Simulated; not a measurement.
# Calculations on B₂H₃SCl

Part 1: Relaxation

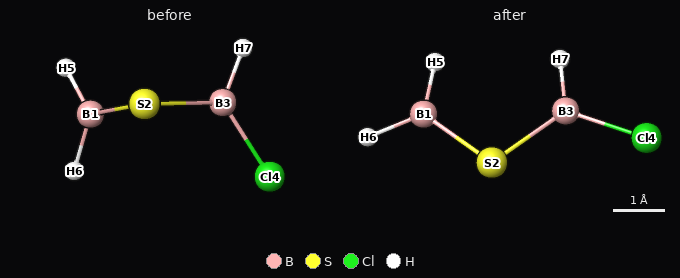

The structure of B2H3SCl before (left) and after (right) a relaxation, at one scale.

The picture is a ball-and-stick view, seen at a tilt.

The run was meant to prepare an end point of a later path (torsion) calculation, from a guessed geometry; whether the relaxed structure still is that end point isn't judged here.

Theory: RKS PBE/6-31G* in the program. (no spin polarisation; force threshold 0.015 eV/Å; at most 40 steps)

**Describe what moved and what it gained.**

Over 15 accepted moves (16 points after the start) the energy falls by 1.130 eV. Largest force component: 1.2 eV/Å at the start, 0.011 eV/Å at the end. The line search rejected the trial step at point 11 of the run, counted from 0. The largest move after the best rigid fit is that of S2, 1.39 Å. Largest moves by element: S 1.39 Å, Cl 1.27 Å, H 1.24 Å, B 0.20 Å. Among the contacts that change: S2–B3 1.889 → 1.827 Å, B1–H6 1.236 → 1.201 Å, B1–S2 1.824 → 1.809 Å, B3–H7 1.210 → 1.198 Å. Among the angles between lasting bonds that change: B1–S2–B3 90.9° → 101.7°, H5–B1–H6 114.7° → 123.1°, S2–B1–H6 121.2° → 116.2°. Among other motions, groups turn about B1–S2 by about 90°, S2–B3 by about 90°.

Part 2: Relaxation

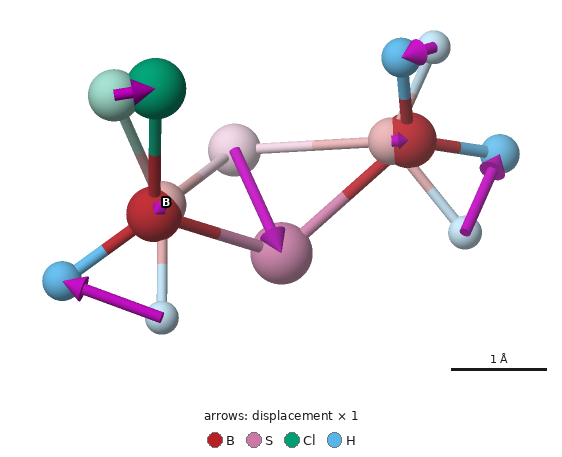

A relaxation of B$_{2}$H$_{3}$SCl. The starting structure is drawn faded, the final one solid; purple arrows show the displacements, at their true length. The two geometries are superimposed by the best rigid fit.

A ball-and-stick model, seen at a tilt.

The run was meant to prepare an end point of a later path (torsion) calculation, from a guessed geometry; whether the relaxed structure still is that end point isn't judged here.

All numbers below come from RKS PBE/6-31G*. Set-up: no spin polarisation; force threshold 0.015 eV/Å; at most 40 steps.

Describe the change and its energy.

Answer. After 19 accepted moves (20 points after the start) the energy has fallen by 25.0 kcal/mol. The largest force component goes from 1.2 to 0.0093 eV/Å. The line search rejected the trial step at point 1 of the run, counted from 0. The largest move after the best rigid fit is that of the S atom, 1.30 Å. By element the largest moves are S 1.30 Å, H 1.14 Å, Cl 0.44 Å, B 0.18 Å. Among the contacts that change: B–S 1.889 → 1.829 Å, B–H 1.236 → 1.201 Å, B–S 1.824 → 1.810 Å, B–H 1.210 → 1.199 Å. Bond angles that change, for instance: B–S–B 90.9° → 107.8°, H–B–H 114.7° → 123.1°, S–B–H 121.2° → 115.4°. Among other motions, groups turn about B–S by about 90°, B–S by about 90°. The run took of the order of 24 core-seconds on a shared host.

Part 3: Path

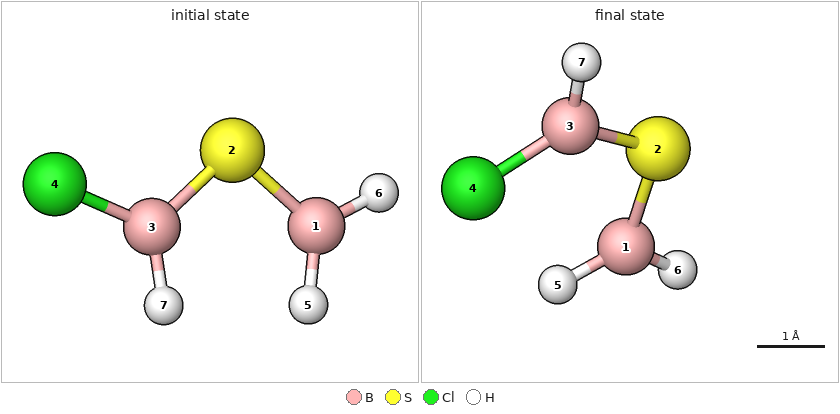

The two relaxed end points of a path for B$_{2}$H$_{3}$SCl. A ball-and-stick model, seen at a tilt.

Level of theory: RKS PBE/6-31G*.

Input
```yaml
crystal:
  periodic: [false, false, false]
  atoms:
    - { symbol: B, position_ang: [-0.268015, 1.45135, -0.078845] }
    - { symbol: S, position_ang: [-0.544411, 0.03707, 1.0151] }
    - { symbol: B, position_ang: [0.24837, -1.31596, 0.0783] }
    - { symbol: Cl, position_ang: [0.226999, -2.943337, 0.735515] }
    - { symbol: H, position_ang: [0.319664, 1.317755, -1.116924] }
    - { symbol: H, position_ang: [-0.70358, 2.505432, 0.297027] }
    - { symbol: H, position_ang: [0.782273, -1.12021, -0.975774] }
basis:
  gaussian: { orbitals: "6-31G*" }
hamiltonian:
  xc: pbe
neb:
  order_check: false
  images: 9
  f_tol: 0.03
  max_iterations: 60
  initial_path: idpp
  final_atoms:
    - { symbol: B, position_ang: [-0.22480975, 1.44863003, -0.17561749] }
    - { symbol: S, position_ang: [-0.53482502, 0.13447509, 1.03000593] }
    - { symbol: B, position_ang: [0.14132671, -1.42137736, 0.34539694] }
    - { symbol: Cl, position_ang: [0.95060366, -1.59870386, -1.19914536] }
    - { symbol: H, position_ang: [0.33349618, 1.22880272, -1.21284707] }
    - { symbol: H, position_ang: [-0.61619832, 2.53905429, 0.13909239] }
    - { symbol: H, position_ang: [0.01170653, -2.3987809, 1.02751366] }
```

Launched with:
```bash
dft run input.yaml --threads 1 --pin off --max-ram 2048MiB --backend cpu --events-out ev --progress --plain --runs-dir out
```

### Predict the minimum-energy path and its barrier.

The energy climbs by 0.276 eV to image 5 and then falls by 0.217 eV, so the end point sits at +0.059 eV. The motion is a rotation about the S2–B3 bond by about 180°. No bond forms or breaks between the ends. Among the angles between lasting bonds that change up to the highest image: B1–S2–B3 101.7° → 96.3°, S2–B3–Cl4 119.3° → 121.6°. The band converged in 9 iterations, with a climbing image at the top. At the top, the vibrational analysis gives one imaginary mode (143i cm⁻¹), as a transition state must have.

Energies of the converged images:

| image | path (Å) | E (eV) |
| --- | --- | --- |
| 0 | 0.00 | 0.000 |
| 1 | 0.46 | 0.028 |
| 2 | 0.92 | 0.096 |
| 3 | 1.37 | 0.178 |
| 4 | 1.83 | 0.247 |
| 5 | 2.29 | 0.276 |
| 6 | 2.69 | 0.252 |
| 7 | 3.10 | 0.188 |
| 8 | 3.50 | 0.117 |
| 9 | 3.90 | 0.073 |
| 10 | 4.31 | 0.059 |

The geometry at the top of the path:

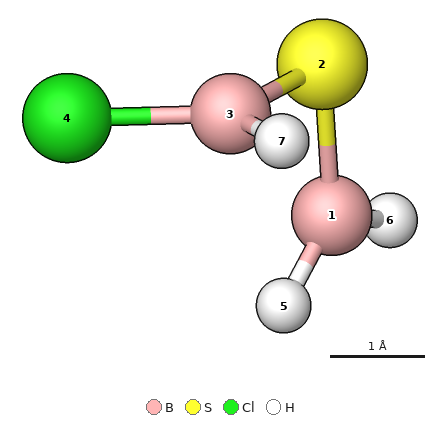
